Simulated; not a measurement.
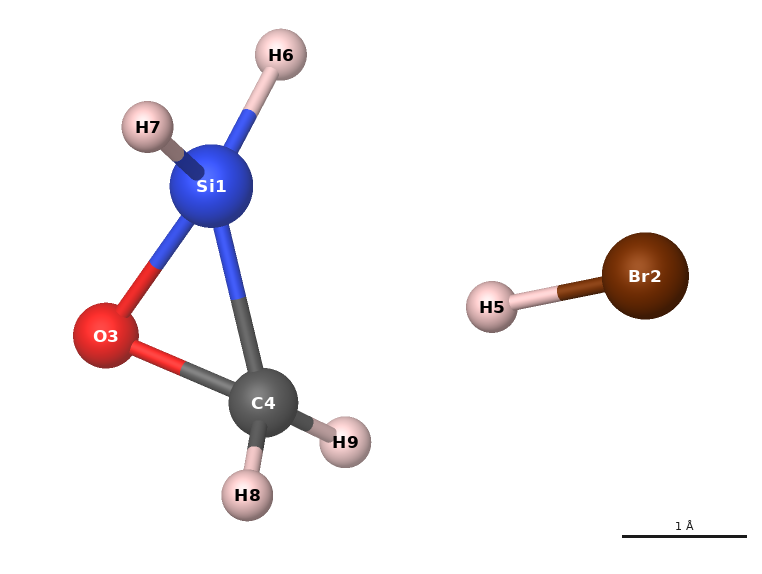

Computed geometry: PBE0-D4/def2-TZVP optimisation.

Give the bond lengths.

```
  bond  length (Å)
Si1–O3       1.658
Si1–C4       1.820
Si1–H6       1.476
Si1–H7       1.476
Br2–H5       1.439
 O3–C4       1.467
 C4–H8       1.089
 C4–H9       1.089
```

Time and hardware: the PBE0-D4/def2-TZVP run behind this (9 atoms in its input) took 46 s of wall time on 4 threads of Arm Neoverse V1. The host was shared with other jobs. The program was a development build.
